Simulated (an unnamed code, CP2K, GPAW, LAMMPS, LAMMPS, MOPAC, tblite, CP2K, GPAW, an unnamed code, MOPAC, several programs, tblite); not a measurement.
**MoS2 from cheap methods to r2SCAN**

Aim: run MoS2 through methods of unlike cost and see what each gets.

Computed with LAMMPS, MOPAC, tblite, CP2K, GPAW, the unnamed code (versions at each run) (no spin polarisation, static lattice; gaps from single points on the cell relaxed beforehand with r²SCAN+rVV10, unless a step's input says otherwise).

## 1. The system as given

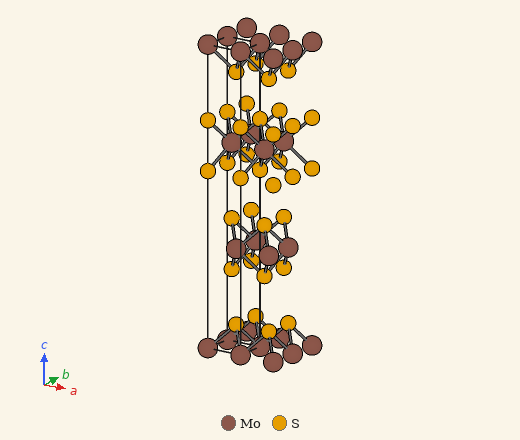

Start, viewed slightly off an axis; molybdenum brown, sulfur amber. 2×2×1 cells are drawn. Atoms on the faces are drawn again on the opposite ones. The cell drawn here is the conventional one.

Structure file:

```cif
data_structure
_symmetry_space_group_name_H-M 'R3m:H'
_symmetry_Int_Tables_number 160
_cell_length_a 3.1752
_cell_length_b 3.1752
_cell_length_c 18.5818
_cell_angle_alpha 90.000
_cell_angle_beta 90.000
_cell_angle_gamma 120.000
_cell_volume 162.24
loop_
_atom_site_label
_atom_site_type_symbol
_atom_site_symmetry_multiplicity
_atom_site_Wyckoff_symbol
_atom_site_fract_x
_atom_site_fract_y
_atom_site_fract_z
_atom_site_occupancy
Mo1 Mo 3 a 0.00000 0.00000 0.00001 1
S1 S 3 a 0.33333 0.66667 0.24967 1
S2 S 3 a 0.66667 0.33333 0.08365 1
```

The structure type (3R (MoS2) bulk) is imposed and need not be the compound's stable one.

## 2. MoS.rebomos (force field, LAMMPS 22 Jul 2025 update 4)

A classical potential has no electrons, so it gives no gap; it was fitted to a limited set of data, and other properties can be far off.

Contents of data.lmp:

```
crystal

3 atoms
2 atom types

0.0 6.45952633 xlo xhi
0.0 3.07778874 ylo yhi
0.0 2.72016483 zlo zhi
5.67914578 5.67914578 1.43996071 xy xz yz

Masses

1 95.9500
2 32.0600

Atoms

1 1 17.81755774 4.51768350 2.72012511
2 2 7.43005700 1.88390836 1.13431285
3 2 4.44874841 1.12799058 0.67917009
```

Contents of in.lmp:

```
units metal
boundary p p p
atom_style atomic
read_data data.lmp
pair_style rebomos
pair_coeff * * MoS.rebomos Mo S
thermo_style custom step pe press pxx pyy pzz pyz pxz pxy vol fmax
thermo_modify format float %.8f
dump 1 all custom 1 dump.lmp id type x y z fx fy fz
dump_modify 1 sort id format float %.8f
run 0
```

Run with:

```bash
> lmp -in in.lmp -log none -nocite
```

Output:

```text
using 1 OpenMP thread(s) per MPI task
Reading data file ...
  triclinic box = (0 0 0) to (6.4595263 3.0777887 2.7201648) with tilt (5.6791458 5.6791458 1.4399607)
WARNING: Triclinic box skew is large. LAMMPS will run inefficiently. (src/src/domain.cpp:221)
  1 by 1 by 1 MPI processor grid
  reading atoms ...
  3 atoms
WARNING: No fixes with time integration, atoms won't move
Neighbor list info ...
  max neighbors/atom: 2000, page size: 100000
  master list distance cutoff = 13.4
  ghost atom cutoff = 13.4
  binsize = 6.7, bins = 3 1 1
  1 neighbor lists, perpetual/occasional/extra = 1 0 0
  (1) pair rebomos, perpetual
      attributes: full, newton on, ghost
      pair build: full/bin/ghost
      stencil: full/ghost/bin/3d
      bin: standard
Setting up Verlet run ...
  Unit style    : metal
  Current step  : 0
  Time step     : 0.001
   Step         PotEng         Press           Pxx            Pyy            Pzz            Pyz            Pxz            Pxy           Volume          Fmax
         0  -21.48183398 62249.17383195 125598.42670697 32610.87028938 28538.22449949 3846.72952083 15171.33173374 25197.10487456 54.07975313 1.49659088

96.5% CPU use with 1 MPI tasks x 1 OpenMP threads

Nlocal:              3 ave           3 max           3 min
Histogram: 1 0 0 0 0 0 0 0 0 0
Nghost:           3659 ave        3659 max        3659 min
Histogram: 1 0 0 0 0 0 0 0 0 0
Neighs:              0 ave           0 max           0 min
Histogram: 1 0 0 0 0 0 0 0 0 0
FullNghs:         1640 ave        1640 max        1640 min
Histogram: 1 0 0 0 0 0 0 0 0 0

Total # of neighbors = 1640
Ave neighs/atom = 546.66667
Neighbor list builds = 0
Dangerous builds = 0
```

Pressure 6.2 GPa.

## 3. MoS.rebomos: relaxing cell and atoms

data.lmp is that of step 2.

Contents of in.lmp:

```
units metal
boundary p p p
atom_style atomic
read_data data.lmp
pair_style rebomos
pair_coeff * * MoS.rebomos Mo S
thermo_style custom step pe press pxx pyy pzz pyz pxz pxy vol fmax
thermo_modify format float %.8f
dump 1 all custom 10 dump.lmp id type x y z fx fy fz
dump_modify 1 sort id format float %.8f
thermo 10
fix 1 all box/relax tri 0.0 vmax 0.001
min_style cg
minimize 0.0 1.0e-6 400 4000
minimize 0.0 1.0e-6 400 4000
unfix 1
undump 1
write_dump all custom end.lmp id type x y z modify sort id format float %.8f
run 0
```

Run with:

```bash
> lmp -in in.lmp -log none -nocite
```

Output:

```text
[... start of the log left out ...]
  Current step  : 93
  Time step     : 0.001
   Step         PotEng         Press           Pxx            Pyy            Pzz            Pyz            Pxz            Pxy           Volume          Fmax
        93  -21.58127570 -280.38309982 -587.79499262 -109.48474105 -143.86956580 -201.95290887 -2196.26357240 -460.24137193 53.53262861 0.02861921

86.4% CPU use with 1 MPI tasks x 1 OpenMP threads

Nlocal:              3 ave           3 max           3 min
Histogram: 1 0 0 0 0 0 0 0 0 0
Nghost:           3659 ave        3659 max        3659 min
Histogram: 1 0 0 0 0 0 0 0 0 0
Neighs:              0 ave           0 max           0 min
Histogram: 1 0 0 0 0 0 0 0 0 0
FullNghs:         1664 ave        1664 max        1664 min
Histogram: 1 0 0 0 0 0 0 0 0 0

Total # of neighbors = 1664
Ave neighs/atom = 554.66667
Neighbor list builds = 0
Dangerous builds = 0
```

The relaxation did not end in a sound minimum, so its cell isn't used.

## 4. PM7 (semi-empirical, MOPAC 23.2.5)

The gap of PM6 and PM7 is a difference of Hartree-Fock-like orbital energies, with no screening; it often comes out too large, and it hangs on the parameters.

Contents of run.mop:

```
PM7 1SCF GRADIENTS AUX(PRECISION=6) THREADS=1
crystal as a cluster of 3x3x1 conventional cells

Mo 1.587591 1 0.916596 1 -12.388151 1
S 1.587591 1 0.916596 1 -4.639233 1
S 1.587591 1 0.916596 1 -7.748375 1
Mo -0.000000 1 3.666384 1 -12.388151 1
S -0.000000 1 3.666384 1 -4.639233 1
S -0.000000 1 3.666384 1 -7.748375 1
Mo -0.000000 1 1.833192 1 -6.194211 1
S -0.000000 1 1.833192 1 -17.027112 1
S -0.000000 1 1.833192 1 -1.554436 1
Mo 0.000000 1 0.000000 1 -0.000271 1
S 0.000000 1 0.000000 1 -10.833172 1
S -0.000000 1 0.000000 1 -13.942315 1
Mo -1.587591 1 6.416172 1 -12.388151 1
S -1.587591 1 6.416172 1 -4.639233 1
S -1.587591 1 6.416172 1 -7.748375 1
Mo -1.587591 1 4.582980 1 -6.194211 1
S -1.587591 1 4.582980 1 -17.027112 1
S -1.587591 1 4.582980 1 -1.554436 1
Mo -1.587591 1 2.749788 1 -0.000271 1
S -1.587591 1 2.749788 1 -10.833172 1
S -1.587591 1 2.749788 1 -13.942315 1
Mo -3.175181 1 7.332768 1 -6.194211 1
S -3.175181 1 7.332768 1 -17.027112 1
S -3.175181 1 7.332768 1 -1.554436 1
Mo -3.175181 1 5.499576 1 -0.000271 1
S -3.175181 1 5.499576 1 -10.833172 1
S -3.175181 1 5.499576 1 -13.942315 1
Mo 4.762772 1 0.916596 1 -12.388151 1
S 4.762772 1 0.916596 1 -4.639233 1
S 4.762772 1 0.916596 1 -7.748375 1
Mo 3.175181 1 3.666384 1 -12.388151 1
S 3.175181 1 3.666384 1 -4.639233 1
S 3.175181 1 3.666384 1 -7.748375 1
Mo 3.175181 1 1.833192 1 -6.194211 1
S 3.175181 1 1.833192 1 -17.027112 1
S 3.175181 1 1.833192 1 -1.554436 1
Mo 3.175181 1 0.000000 1 -0.000271 1
S 3.175181 1 0.000000 1 -10.833172 1
S 3.175181 1 0.000000 1 -13.942315 1
Mo 1.587591 1 6.416172 1 -12.388151 1
S 1.587591 1 6.416172 1 -4.639233 1
S 1.587591 1 6.416172 1 -7.748375 1
Mo 1.587591 1 4.582980 1 -6.194211 1
S 1.587591 1 4.582980 1 -17.027112 1
S 1.587591 1 4.582980 1 -1.554436 1
Mo 1.587591 1 2.749788 1 -0.000271 1
S 1.587591 1 2.749788 1 -10.833172 1
S 1.587591 1 2.749788 1 -13.942315 1
Mo -0.000000 1 7.332768 1 -6.194211 1
S -0.000000 1 7.332768 1 -17.027112 1
S -0.000000 1 7.332768 1 -1.554436 1
Mo 0.000000 1 5.499576 1 -0.000271 1
S 0.000000 1 5.499576 1 -10.833172 1
S 0.000000 1 5.499576 1 -13.942315 1
Mo 7.937954 1 0.916596 1 -12.388151 1
S 7.937954 1 0.916596 1 -4.639233 1
S 7.937954 1 0.916596 1 -7.748375 1
Mo 6.350363 1 3.666384 1 -12.388151 1
S 6.350363 1 3.666384 1 -4.639233 1
S 6.350363 1 3.666384 1 -7.748375 1
Mo 6.350363 1 1.833192 1 -6.194211 1
S 6.350363 1 1.833192 1 -17.027112 1
S 6.350363 1 1.833192 1 -1.554436 1
Mo 6.350363 1 0.000000 1 -0.000271 1
S 6.350363 1 0.000000 1 -10.833172 1
S 6.350363 1 0.000000 1 -13.942315 1
Mo 4.762772 1 6.416172 1 -12.388151 1
S 4.762772 1 6.416172 1 -4.639233 1
S 4.762772 1 6.416172 1 -7.748375 1
Mo 4.762772 1 4.582980 1 -6.194211 1
S 4.762772 1 4.582980 1 -17.027112 1
S 4.762772 1 4.582980 1 -1.554436 1
Mo 4.762772 1 2.749788 1 -0.000271 1
S 4.762772 1 2.749788 1 -10.833172 1
S 4.762772 1 2.749788 1 -13.942315 1
Mo 3.175181 1 7.332768 1 -6.194211 1
S 3.175181 1 7.332768 1 -17.027112 1
S 3.175181 1 7.332768 1 -1.554436 1
Mo 3.175181 1 5.499576 1 -0.000271 1
S 3.175181 1 5.499576 1 -10.833172 1
S 3.175181 1 5.499576 1 -13.942315 1
Tv -4.762772 1 8.249363 1 0.000000 1
Tv 9.525544 1 0.000000 1 0.000000 1
Tv 0.000000 1 0.000000 1 -18.581819 1
```

Run with:

```bash
> mopac run.mop
```

Output, shortened:

```text
[...]
           Empirical Formula: Mo27 S54  =    81 atoms
[...]
     SCF FIELD WAS ACHIEVED
[...]
                                                       MOPAC v23.2.5 Linux
          FINAL HEAT OF FORMATION =       -639.35653 KCAL/MOL =   -2675.06771 KJ/MOL
          H.o.F. per unit cell    =        -23.67987 KCAL, for 27 unit cells, unit cell = Mo1 S2
          GRADIENT NORM           =        933.28862          =       103.69874 PER ATOM
          IONIZATION POTENTIAL    =          6.128705 EV
          HOMO LUMO ENERGIES (EV) =         -6.129 -2.327
          NO. OF FILLED LEVELS    =        243
          MOLECULAR WEIGHT        =       4321.6200         POINT GROUP:  C1
          VOLUME OF UNIT CELL     =       1460.153 CUBIC ANGSTROMS
          DENSITY                 =          4.915 GRAMS/CC
                              A   =          9.526 ANGSTROMS
                              B   =          9.526 ANGSTROMS
                              C   =         18.582 ANGSTROMS
[...]
              NET ATOMIC CHARGES AND DIPOLE CONTRIBUTIONS
  ATOM NO.   TYPE          CHARGE      No. of ELECS.   s-Pop       p-Pop       d-Pop
    1         Mo           0.861597        5.1384     0.85896     0.00660     4.27284
    2          S          -0.431390        6.4314     1.89635     4.46194     0.07310
    3          S          -0.428693        6.4287     1.89603     4.46004     0.07262
    4         Mo           0.861494        5.1385     0.85965     0.00660     4.27225
    5          S          -0.432674        6.4327     1.89632     4.46323     0.07312
    6          S          -0.429894        6.4299     1.89600     4.46125     0.07264
    7         Mo           0.861609        5.1384     0.85849     0.00660     4.27330
    8          S          -0.432152        6.4322     1.89637     4.46265     0.07314
    9          S          -0.429284        6.4293     1.89604     4.46059     0.07265
   10         Mo           0.862234        5.1378     0.85725     0.00660     4.27391
   11          S          -0.431661        6.4317     1.89633     4.46224     0.07309
   12          S          -0.428854        6.4289     1.89601     4.46023     0.07261
[...]
 * JOB ENDED NORMALLY *
[...]
```

Gap 3.80 eV. The 81 atoms of the cluster fold only a few k-points onto the zone centre, so gap and energy may not be converged in the cluster's size.

## 5. GFN1-xTB (tight binding, tblite 0.8.0)

Contents of run.py:

```python
import json
from ase import Atoms
from ase.build import make_supercell
from ase.units import Bohr, GPa, Hartree
from tblite.interface import Calculator

atoms = Atoms(['Mo', 'S', 'S'],
              cell=[[1.587591, 0.916596, 6.19394], [-1.587591, 0.916596, 6.19394], [-0.0, -1.833192, 6.19394]],
              scaled_positions=[[-1.5e-05, -1.5e-05, -1.5e-05], [0.417002, 0.417002, 0.417002], [0.24968, 0.24968, 0.24968]],
              pbc=True)
cluster = make_supercell(atoms, [[0, 3, -3], [3, -3, 0], [-1, -1, -1]])
calc = Calculator('GFN1-xTB', cluster.numbers, cluster.positions / Bohr, lattice=cluster.cell[:] / Bohr, periodic=cluster.pbc)
calc.set('temperature', 0.02 / Hartree)
calc.set('max-iter', 150)
res = calc.singlepoint()
levels = res.get('orbital-energies') * Hartree
nv = round(res.get('orbital-occupations').sum() / 2)
cells = len(cluster) // len(atoms)
out = {'energy_per_cell': res.get('energy') * Hartree / cells, 'homo': levels[nv - 1], 'lumo': levels[nv],
       'stress': (-res.get('virial') * Hartree / cluster.get_volume() / GPa).tolist(), 'charges': res.get('charges')[:len(atoms)].tolist(), 'electrons': 2 * nv / cells}
json.dump(out, open('results.json', 'w'))
for key, value in out.items():
    print(key, value)
```

Run with:

```bash
> python run.py
```

Output:

```text
------------------------------------------------------------
  cycle        total energy    energy error   density error
------------------------------------------------------------
      1     -250.7662636188  -2.5071953E+02   8.5720697E-01
      2     -230.1666524466   2.0599611E+01   1.1913876E+00
      3     -259.5682890767  -2.9401637E+01   2.9923040E-01
      4     -259.6911434867  -1.2285441E-01   1.9914517E-02
      5     -259.6731448078   1.7998679E-02   4.4166532E-02
      6     -259.6981083043  -2.4963496E-02   1.2641399E-02
      7     -259.7002898642  -2.1815599E-03   3.7475590E-03
      8     -259.7006288598  -3.3899554E-04   2.5272213E-03
      9     -259.7007283930  -9.9533190E-05   4.0023893E-04
     10     -259.7007298996  -1.5066148E-06   2.5027158E-04
     11     -259.7007307285  -8.2888647E-07   2.5184743E-05
     12     -259.7007307345  -6.0841217E-09   4.5403287E-06
------------------------------------------------------------

energy_per_cell -261.73395684548024
homo -7.935110422206248
lumo -6.346234345124158
stress [[8.5482290289423, -0.0002028351775149066, 1.256806368204346e-07], [-0.0002028351775152829, 8.548011029194807, 1.8811310969829972e-08], [1.2568063691800923e-07, 1.8811310899351262e-08, 3.235642069645177]]
charges [0.45177656908727293, -0.22591099252152944, -0.2258711902022908]
electrons 18.0
```

Gap 1.59 eV; pressure 6.8 GPa. The 81 atoms of the cluster fold only a few k-points onto the zone centre, so gap and energy may not be converged in the cluster's size.

Further single points at scaled volumes (the reference cell, shape and fractional coordinates held; logs not shown):

```tsv
volume (Å³/atom)	energy (meV/atom, from the lowest)
15.86	243.3
16.94	97.3
18.03	23.6
19.11	0.0
20.19	12.0
```

A third-order Birch-Murnaghan fit gives V₀ = 19.22 Å³ an atom and B₀ = 89 GPa, with shape and fractional coordinates held. In a layered crystal such scaling stretches the stiff bonds within the layers too, so it hides the weak binding between them.

## 6. PBE/single-zeta (small basis, GPAW 26.7.0)

A small atomic basis brings errors of its own in gap and pressure, and the grid adds noise to the pressure.

Contents of run.py:

```python
import json
from ase import Atoms
from gpaw import GPAW, PW, FermiDirac

atoms = Atoms(['Mo', 'S', 'S'],
              cell=[[1.587591, 0.916596, 6.19394], [-1.587591, 0.916596, 6.19394], [-0.0, -1.833192, 6.19394]],
              scaled_positions=[[-1.5e-05, -1.5e-05, -1.5e-05], [0.417002, 0.417002, 0.417002], [0.24968, 0.24968, 0.24968]],
              pbc=True)
calc = GPAW(mode='lcao', basis='sz(dzp)', h=0.2, xc='PBE', kpts={'size': (6, 6, 6), 'gamma': True},
            occupations=FermiDirac(0.02), maxiter=100, legacy_gpaw=True, txt='gpaw.txt')
atoms.calc = calc
res = {'energy': atoms.get_potential_energy(force_consistent=True)}
res['electrons'] = calc.get_number_of_electrons()
res['k'] = calc.get_ibz_k_points().tolist()
res['levels'] = [calc.get_eigenvalues(kpt=i).tolist() for i in range(len(res['k']))]
points = [[0.0, 0.0, 0.0], [-0.5, -0.5, -0.5], [-0.5, -0.181266, -0.818734], [-0.181266, 0.181266, -0.5], [0.0, 0.0, -0.5], [0.0, 0.340633, -0.340633], [-0.340633, 0.0, -0.659367], [-0.5, 0.0, -0.5], [-0.179687, 0.0, 0.179688], [-0.163139, 0.163139, -0.5]]
bands = calc.fixed_density(kpts=points, symmetry='off', txt='bands.txt')
res['points'] = [bands.get_eigenvalues(kpt=i).tolist() for i in range(len(points))]
json.dump(res, open('results.json', 'w'))
print('free energy (eV):', round(res['energy'], 5))
```

Run with:

```bash
> python run.py
```

Output, shortened:

```text
[...]
    cutoffs:
[...]
  Total Charge: 0.000000
[...]
Number of atoms: 3
[...]
Number of bands in calculation: 20
Number of valence electrons: 26
[...]
iter:   1     1.350637        c
[...]
iter:   9     2.549586c       c -4.55c
Converged after 9 iterations.
Dipole moment: (0.000000, -0.000085, -22.269053) |e|*Ang
Energy contributions relative to reference atoms: (reference = -131849.312427)
Kinetic:        -10.100308
Potential:      +21.334978
External:        +0.000000
XC:             -14.439668
Entropy (-ST):   -0.000000
Local:           +5.754585
SIC:             +0.000000
--------------------------
Free energy:     +2.549586
Extrapolated:    +2.549586
[...]
 Kpt  Band  Eigenvalues  Occupancy
  0    11      6.48780    2.00000
  0    12      7.06977    2.00000
  0    13     10.41106    0.00000
  0    14     10.41112    0.00000
  1    11      6.69456    2.00000
  1    12      6.92081    2.00000
  1    13      9.88744    0.00000
  1    14     10.20183    0.00000
Fermi level: 8.49290
Gap: 0.920 eV
Transition (v -> c):
  (s=0, k=67, n=12, [0.50, 0.50, 0.50]) -> (s=0, k=53, n=13, [0.50, 0.17, -0.17])
Direct/indirect transitions are different
Direct gap: 1.806 eV
Transition at: (s=0, k=53, n=12, [0.50, 0.17, -0.17])
free energy (eV): 2.54959
```

Run time: 20 s. Hardware: 1 thread of Arm Neoverse V2, shared host; peak memory 0.14 GiB.

Gap 0.92 eV.

(Part 1 of 2 ends here.)
